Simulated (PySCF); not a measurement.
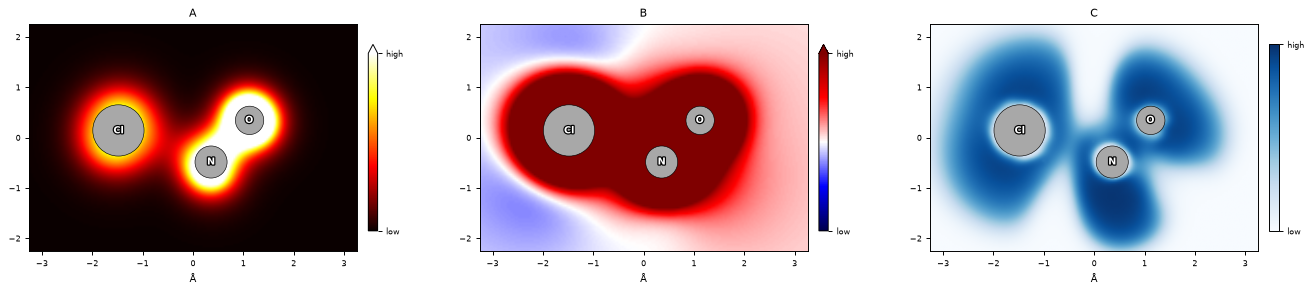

ClNO (SMILES O=NCl): 3 fields on the molecular plane, with unlabelled colour scales. Grey discs cover the atomic cores.

Geometry: PBE0-D3(BJ)/def2-TZVP.

Level of theory: PySCF, PBE0/pcSseg-2, SCF density, gas phase, non-relativistic.

```xyz
3

O    -0.0962    1.0702    0.4334
N    -0.5784    0.1470    0.0043
Cl    0.6812   -1.2599   -0.4547
```

The panels show electron density, electron localisation function and electrostatic potential in some order. Assign them.

Panel A: electron density. Panel B: electrostatic potential (strongly positive close to the atoms, with negative regions outside electron-rich atoms). Panel C: electron localisation function. From the grid: N–O (1.13 Å): ρ at the midpoint is about 4.5 e/Å³; the ELF peaks at about 0.85 between the atoms: a short, multiple covalent bond. N–Cl (1.94 Å): ρ is about 0.94 e/Å³ halfway; the ELF peaks at about 0.80 between the atoms (a shared electron pair).

Run time: the PBE0/pcSseg-2 NMR shielding run behind this (3 atoms in its input) took 4 s of wall time on one thread of Arm Neoverse V2, with a peak memory of 0.49 GiB. The host was shared, so the time is rough.
